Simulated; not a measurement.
# Quasiparticle gap of BO (GaSe-type monolayer), part 2 of 2

How far does one-shot GW move the HSE06 gap of BO (GaSe-type monolayer)?

HSE06, then G0W0 on it, plane waves, PAW. Known limits of the many-body steps: finite bands, screening cutoff and k mesh; no spin-orbit coupling in G0W0.

So far. Step 2 (HSE06 levels on the mesh and at listed points): Over mesh and listed points the gap is 6.293 eV, from k = (0.111, 0.111, 0.000) to k = (0.500, 0.000, 0.000). The least direct gap found is 7.568 eV, at k = (0.350, 0.000, 0.000). On the 6×6×1 mesh alone the same run gives 6.318 eV, so that mesh misses an edge of HSE06: 6.318 − 6.293 = +0.025 eV. The program's warnings for this run: xc potential rough in thin density.

In doubt: masses and optical values from hybrid runs of this build are listed as unsure (step 3), which bears on the screening that GW takes from such a start.

## Step 3: One-shot GW

G0W0 replaces the xc potential by a self-energy built once from the orbitals of the start. Levels are corrected in the window of bands that the input names, at points of the mesh.

This step: G0W0 on HSE06, plane waves, PAW; PAW set soft_1.

Contents of input.yaml:

```yaml
crystal:
  lattice:
    - [2.442226206, 0.0, 0.0]
    - [-1.221113103, 2.1150299362, 0.0]
    - [0.0, 0.0, 29.0]
  atoms:
    - { symbol: B, position: [0.3333333333, 0.6666666667, 0.5305535553] }
    - { symbol: B, position: [0.3333333333, 0.6666666667, 0.4694464447] }
    - { symbol: O, position: [0.6666666667, 0.3333333333, 0.5503965249] }
    - { symbol: O, position: [0.6666666667, 0.3333333333, 0.4496034751] }
  periodic: [true, true, false]
kpoints:
  mp_grid: { grid: [9, 9, 1] }
hamiltonian:
  xc: hse06
  pseudopotentials: { kind: paw, paw: { folder: soft_1 } }
scf:
  occupations: { method: fixed }
gw:
  n_empty_bands: 134
  ecut_chi: 54.0
  qp_bands: [v2, c2]
  qp_kpoints: band_edges
  screening: { model: contour_deformation }
```

Started as:

```sh
$ dft run input.yaml --threads 4 --pin off --max-ram 17510MiB --backend cpu --events-out ev --progress --plain --runs-dir out
```

Numbers of over 12 decimals in the logs are rounded to 6 here.

Log:

```text
[...]
Crystal: 4 atoms, lattice volume = 149.796 Å³
Basis set: ecut = 420 eV, 2839 PW (Γ)
Bands: 13, of which v1, the nominal top of the filled ones, is band 9 counted from 1 (8 counted from 0)
Symmetry: 12 space group operations
[...]
k-points: 12 of 81 (time reversal used)
[...]
SCF iter   5: F=-1448.706376 eV  HF=-1448.706220 eV  |F-HF|=1.56e-4  |Δ(HF+E_count)|=   7.08e-4  Δρ=8.62e-4  dr2=4.42e-4  ethr=6.30e-5  ⟨swp⟩=2.8  Hψ=373  notcnv=0  defer=6
SCF 1 stopped early in 5 iterations: F = -1448.706376 eV  dr2 = 4.42e-4
[...]
Frozen-core exchange: fock
SCF iter   1: F=—  HF=-1448.709365 eV  |F-HF|=—  |Δ(HF+E_count)|=         —  Δρ=4.73e-3  dr2=2.44e-2  ethr=2.46e-5  ⟨swp⟩=10.9  Hψ=915  notcnv=0
[...]
SCF iter   5: F=-1448.706811 eV  HF=-1448.706812 eV  |F-HF|=9.79e-7  |Δ(HF+E_count)|=   6.14e-5  Δρ=4.56e-5  dr2=1.93e-6  ethr=3.47e-9  ⟨swp⟩=6.9  Hψ=788  notcnv=0  defer=16
SCF 2 stopped early in 5 iterations: F = -1448.706811 eV  dr2 = 1.93e-6
[...]
hybrid outer 1: dexx = +6.449e-3 eV, tail = 1.45e-5 eV
[...]
Frozen-core exchange: fock
SCF iter   1: F=—  HF=-1448.706866 eV  |F-HF|=—  |Δ(HF+E_count)|=         —  Δρ=2.43e-5  dr2=2.54e-7  ethr=4.02e-7  ⟨swp⟩=3.8  Hψ=391  notcnv=0
[...]
SCF iter   3: F=-1448.706866 eV  HF=-1448.706866 eV  |F-HF|=8.80e-11  |Δ(HF+E_count)|=   1.86e-8  Δρ=1.59e-6  dr2=1.66e-8  ethr=8.79e-12  ⟨swp⟩=5.0  Hψ=965  notcnv=0  defer=3
eigensolver tolerance schedule: the retry pair's looser diagonalisation over-reported the residual by 0.24 of it (diagonalisation noise at 0.25 of the residual, at the tolerance the schedule requests for it); recorded, not acted on — ethr = c·dr2/N_el stays at c = 1.0e-1
SCF 3 converged in 3 iterations: F = -1448.706866 eV  dr2 = 1.66e-8
[...]
NSCF: frozen V_eff on 12 k-points
Exchange-term sweep: 0 of 12 (spin, k) points
Exchange-term sweep: 1 of 12 (spin, k) points
Exchange-term sweep: 2 of 12 (spin, k) points
Exchange-term sweep: 3 of 12 (spin, k) points
Exchange-term sweep: 4 of 12 (spin, k) points
Exchange-term sweep: 5 of 12 (spin, k) points
Exchange-term sweep: 6 of 12 (spin, k) points
Exchange-term sweep: 7 of 12 (spin, k) points
Exchange-term sweep: 8 of 12 (spin, k) points
Exchange-term sweep: 9 of 12 (spin, k) points
Exchange-term sweep: 10 of 12 (spin, k) points
Exchange-term sweep: 11 of 12 (spin, k) points
Exchange-term sweep: 12 of 12 (spin, k) points
G₀W₀ screening: q 1/12
[... further progress lines ...]
[...]
Free energy (F): -1448.706866 eV
Frozen-core exchange: fock
[...]
Internal energy: -1448.706866 eV  (E = F + TS)
E sigma→0 (E₀):  -1448.706866 eV
Fermi energy:    -7.694150 eV
[...]
--- Band table (eV; the first three rows and the last of 12) ---
  k-point 0: bands = [... 5 lower, -11.4051, -11.2117, -11.2117, -7.9761, -0.3359, -0.2164]
  k-point 1: bands = [... 5 lower, -12.2311, -11.7543, -11.5274, -7.8087, 0.0711, 0.1486]
  k-point 2: bands = [... 5 lower, -12.7618, -12.5429, -12.2494, -7.7130, 0.6227, 1.2504]
  k-point 11: bands = [... 5 lower, -17.0651, -12.6761, -11.3858, -9.2709, -1.2054, 3.8259]
  the weakly bound empty levels are not read free of the cell's end (exact_exchange)
  guard bands above this table: 2 of the run's 13 bands. The solve was not asked for them (output.publish_guard_bands: true or output.eigenvalues: true publishes all)
--- G₀W₀: contour deformation, 5 samples at zero and on the imaginary axis and 3 off it, 81 q-points, 134 empty bands' worth ---
  eigenvalues of the whole cell's RPA ε∞ on this k-mesh (on a slab, of 1 + 4πα/V) = 1.1184, 1.4627, 1.4627; static W/v taken at q = 0 is 0.787108
  bands read: the sum over 143 bands ends inside a degenerate multiplet in 1 slot, whose members it reads at an even weight; the widest, k=0: bands 143 to 144 (counted from 1) at 1/2 each
  gw.qp_kpoints: band_edges: 12 of 12 stored k-points solved, in 2 passes; an edge of the gap read off the rows below is read off those points alone
    ik  band        ε_KS         Σx   Σc(E_QP)       V_xc       Z   E_QP_lin       E_QP  E_QP is
     0     8    -11.2117   -26.9264     3.7025   -22.9079  0.8450   -11.5283   -11.5277  root
     0     9     -7.9761   -22.3883     2.9002   -18.8927  0.8487    -8.5737    -8.5715  root
     0    10     -0.3359    -0.9446    -0.9716    -2.2509  0.9568    -0.0009    -0.0012  root
     0    11     -0.2164    -0.8349    -0.7667    -1.8759  0.9623     0.0581     0.0579  root
     1     8    -11.5274   -26.7516     3.7264   -22.6848  0.8437   -11.8686   -11.8679  root
     1     9     -7.8087   -22.6475     2.9248   -19.1716  0.8490    -8.3616    -8.3598  root
     1    10      0.0711    -0.8861    -0.9782    -2.2048  0.9566     0.4118     0.4115  root
     1    11      0.1486    -0.9492    -0.8663    -2.1384  0.9589     0.4718     0.4715  root
     2     8    -12.2494   -26.4306     3.7978   -22.2429  0.8404   -12.6403   -12.6394  root
     2     9     -7.7130   -22.8060     2.9361   -19.3636  0.8485    -8.2208    -8.2193  root
     2    10      0.6227    -5.9889    -3.1282   -10.4336  0.8853     1.9483     1.9393  root
     2    11      1.2504    -1.0219    -1.1180    -2.5496  0.9517     1.6605     1.6601  root
     3     8    -12.1488   -26.6076     4.4836   -21.4772  0.8214   -12.7992   -12.7955  root
     3     9     -8.1743   -22.1012     2.8680   -18.7045  0.8465    -8.7047    -8.7030  root
     3    10     -0.5832    -8.4803    -3.5129   -13.5168  0.8674     0.9530     0.9405  root
     3    11      2.5353    -6.0255    -3.3956   -10.8374  0.8834     3.9622     3.9515  root
     4     8    -11.6876   -27.0337     4.4603   -21.9737  0.8243   -12.2902   -12.2873  root
     4     9     -9.1959   -20.1388     2.6509   -16.8637  0.8429    -9.8228    -9.8201  root
     4    10     -1.3148    -9.6980    -3.2267   -14.4657  0.8664     0.2380     0.2262  root
     4    11      2.2028    -7.2065    -3.9838   -12.8305  0.8692     3.8582     3.8429  root
     5     8    -12.1629   -26.4536     3.8230   -22.2251  0.8397   -12.5694   -12.5684  root
     5     9     -7.6942   -22.8205     2.9373   -19.3704  0.8488    -8.2085    -8.2070  root
     5    10      0.8080    -1.8127    -1.3638    -3.7349  0.9417     1.3673     1.3663  root
     5    11      0.8718    -0.8670    -1.0244    -2.2563  0.9549     1.2369     1.2365  root
     6     8    -12.3116   -26.5342     4.4720   -21.4130  0.8213   -12.9645   -12.9608  root
     6     9     -7.8757   -22.5704     2.9111   -19.1555  0.8476    -8.3811    -8.3796  root
     6    10      0.5834    -8.1277    -3.6078   -13.3096  0.8649     2.1728     2.1575  root
     6    11      2.4067    -1.2420    -1.2962    -3.0353  0.9452     2.9046     2.9038  root
     7     8    -11.7996   -26.9251     4.4630   -21.8500  0.8237   -12.4149   -12.4118  root
     7     9     -8.6582   -21.1692     2.7647   -17.8301  0.8449    -9.2346    -9.2325  root
     7    10     -0.5703    -9.4493    -3.3451   -14.3849  0.8636     1.0342     1.0203  root
     7    11      3.3066    -6.9533    -3.8621   -12.4449  0.8690     4.9525     4.9361  root
     8     8    -11.5690   -27.1451     4.4549   -22.1025  0.8250   -12.1595   -12.1567  root
     8     9     -9.3638   -19.5542     2.5730   -16.3343  0.8424   -10.0137   -10.0107  root
     8    10     -1.0148   -10.0432    -3.1605   -14.7975  0.8639     0.5923     0.5790  root
     8    11      3.0954    -7.2420    -4.0350   -12.9637  0.8651     4.7998     4.7821  root
     9     8    -11.8401   -26.8923     4.4650   -21.8100  0.8235   -12.4605   -12.4573  root
     9     9     -8.3709   -21.6617     2.8154   -18.3002  0.8459    -8.9189    -8.9171  root
     9    10      0.2472    -9.3702    -3.4709   -14.5064  0.8582     1.9300     1.9124  root
     9    11      2.9812    -5.8866    -3.5373   -10.8206  0.8723     4.3940     4.3779  root
    10     8    -11.5028   -27.1952     4.4490   -22.1640  0.8254   -12.0878   -12.0851  root
    10     9     -9.0935   -19.8926     2.6056   -16.6576  0.8436    -9.7255    -9.7229  root
    10    10     -0.7574    -9.2982    -3.2120   -14.1038  0.8635     0.8500     0.8362  root
    10    11      3.6702    -8.0858    -4.1753   -13.9102  0.8459     5.3622     5.3193  root
    11     8    -11.3858   -27.3033     4.4431   -22.2905  0.8261   -11.9581   -11.9555  root
    11     9     -9.2709   -19.0097     2.4831   -15.8644  0.8431    -9.9363    -9.9332  root
    11    10     -1.2054    -8.7136    -3.1774   -13.4309  0.8665     0.3467     0.3346  root
    11    11      3.8259    -9.1660    -4.2492   -15.1299  0.8378     5.5931     5.5406  root
```

Run time: 1.7 min. Hardware: 4 threads of Arm Neoverse V2, shared host; peak memory 3.1 GiB.

This step gave:

```yaml
bands_summed: 143
plane_waves_in_the_screening_matrix: 161
q_points_in_the_mesh: 81
g0w0_gap_over_the_corrected_points: 8.206 eV
k_of_the_valence_top: 0.1111, 0.1111, 0
k_of_the_conduction_bottom: 0, 0, 0
starting_gap_on_the_mesh: 6.379 eV
z_at_the_valence_top: 0.8488
z_at_the_conduction_bottom: 0.9568
least_direct_g0w0_gap_over_the_corrected_points: 8.570 eV
```

Over all 12 irreducible mesh points the G0W0 gap is 8.206 eV, from k = (0.111, 0.111, 0.000) to k = Γ. The HSE06 gap of this run on the mesh is 6.379 eV. Other states bound it: the two that bound the G0W0 gap lie 7.358 eV apart in HSE06, so state for state the correction is 8.206 − 7.358 = +0.848 eV, while gap against gap it is 8.206 − 6.379 = +1.827 eV. The start of this run differs from the step before in mesh (6×6×1 and 9×9×1).

Labels follow the order of the start: v1 is the top filled band, c1 the lowest empty one; levels that stay degenerate share a row, the window can cut a multiplet, doubted levels are not marked in this list, bands outside the window were not corrected, and the list may be a part of the corrected levels. Levels before and after the correction, in eV, zero at the valence-band top of each column:

```csv
,conduction bottom,valence top
HSE06,6.38,0.00
G0W0,8.21,0.00
```

```csv
,level,occupation,energy (eV)
HSE06,Γ v2,2,-3.518
HSE06,Γ v1,2,-0.282
HSE06,Γ c1,0,7.358
HSE06,Γ c2,0,7.478
HSE06,(0.111 0.111 0) v2,2,-4.469
HSE06,(0.111 0.111 0) v1,2,0.000
HSE06,(0.111 0.111 0) c1,0,8.502
HSE06,(0.111 0.111 0) c2,0,8.566
G0W0,Γ v2,2,-3.321
G0W0,Γ v1,2,-0.365
G0W0,Γ c1,0,8.206
G0W0,Γ c2,0,8.265
G0W0,(0.111 0.111 0) v2,2,-4.361
G0W0,(0.111 0.111 0) v1,2,0.000
G0W0,(0.111 0.111 0) c1,0,9.573
G0W0,(0.111 0.111 0) c2,0,9.444
```

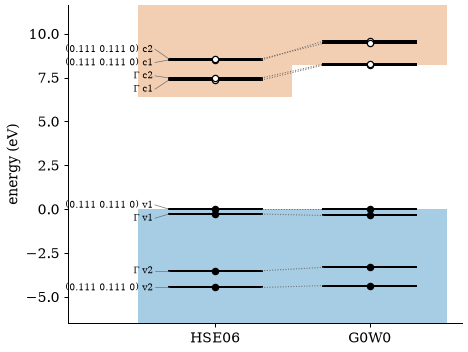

Levels before and after the correction. Shaded: valence and conduction bands. Filled marks are occupied levels, open marks empty ones.

The parts of the quasiparticle energy for the two states that bound the G0W0 gap, in eV on the run's own scale (QP = start + Σx + Σc − Vxc, with Σc at the quasiparticle energy):

```csv
edge,k,band,start,Σx,Σc,Vxc,Z,QP
valence top,"(0.111, 0.111, 0.000)",9,−7.694,−22.820,2.937,−19.370,0.849,−8.207
conduction bottom,Γ,10,−0.336,−0.945,−0.972,−2.251,0.957,−0.001
```

For a hybrid start, Vxc holds its share of exact exchange.

## Step 4: Side by side

Each gap is the least one over the points named; times are wall times on shared hosts, not benchmarks. A G0W0 time includes the run's own self-consistent start. Runs with listed points see these and the mesh alone, so an edge that moves elsewhere is missed.

```csv
level,mesh,"files, cutoff","bands summed, screening",points,gap (eV),valence top,conduction bottom,least direct gap (eV),time
HSE06,6×6×1,"soft_1 PAW, 420 eV",-,mesh and listed points,6.293,"(0.111, 0.111, 0.000)","(0.500, 0.000, 0.000)",7.568,18 s
G0W0@HSE06,9×9×1,"soft_1 PAW, 420 eV","143, 54 eV",all 12 irreducible mesh points,8.206,"(0.111, 0.111, 0.000)",Γ,8.570,1.7 min
```

## Step 5: Outcome

| Property | Result |
| --- | --- |
| HSE06 gap over mesh and listed points | 6.293 eV, from k = (0.111, 0.111, 0.000) to k = (0.500, 0.000, 0.000) |
| G0W0@HSE06 gap over all 12 irreducible mesh points | 8.206 eV, from k = (0.111, 0.111, 0.000) to k = Γ |
| GW settings | 9×9×1 mesh, 134 empty bands, screening to 54 eV, PAW set soft_1 files |
| known limits | finite bands, screening cutoff and k mesh; no spin-orbit coupling in G0W0 |

**Reading.** Over all 12 irreducible mesh points the G0W0 gap is 8.206 eV, from k = (0.111, 0.111, 0.000) to k = Γ. The HSE06 gap of this run on the mesh is 6.379 eV. Other states bound it: the two that bound the G0W0 gap lie 7.358 eV apart in HSE06, so state for state the correction is 8.206 − 7.358 = +0.848 eV, while gap against gap it is 8.206 − 6.379 = +1.827 eV. The valence state moves by −8.207 − (−7.694) = −0.513 eV and the conduction state by −0.001 − (−0.336) = +0.335 eV, on the run's own scale; how far single levels stand from their limit in bands is not shown. Over mesh and listed points, HSE06 puts the conduction bottom at k = (0.500, 0.000, 0.000), where no G0W0 correction was computed. The G0W0 gap over the whole zone is therefore not known from this run; at its settings it can only be equal to or under the 8.206 eV found, and no correction is carried over from another point. For the start itself the gap is 6.293 eV over mesh and listed points and 6.379 eV on the mesh of the G0W0 run, in runs that differ in mesh (6×6×1 and 9×9×1). No second run with other bands and screening cutoff is shown, so the distance to the basis limit is not known. On another start, G0W0@PBE runs of this series (9×9×1 mesh, soft_1 PAW; not shown as steps) give 7.817 eV with 56 bands and 27 eV, 7.758 eV with 143 bands and 54 eV, 7.761 eV with 299 bands and 90 eV and 7.831 eV with 542 bands and 135 eV. G0W0 on other starts in this series, not shown as steps and not all at these settings: 7.758 eV on PBE (9×9×1, soft_1 PAW, 143 bands, 54 eV). The G0W0 runs are scalar-relativistic. No pair of G0W0 runs that differ in the mesh alone is shown (9×9×1 is a supercell whose nearest images lie 22 Å apart), so the error from the mesh is not known here. G0W0 is shown with one set of atomic data (soft_1 PAW), so the error from the files is not known here.

[Paths, hosts, dates, memory and timing lines, banners, echoed tables and standing remarks are left out of the program output.]

[Logs are printed without paths, hosts, clocks, repeated set-up lines and the standing remarks that a program may print on its own settings, such as how far it seeks lower states.]

[Runs of the session that timed out or met a known fault of the program may be left out.]

[Cells called generated may have been cut or substituted from an entry of the Crystallography Open Database or the Materials Project.]

[Hosts, paths, dates, database ids (printed as entryN), source tags and the programs' standing remarks are cut or masked in the printed files.]
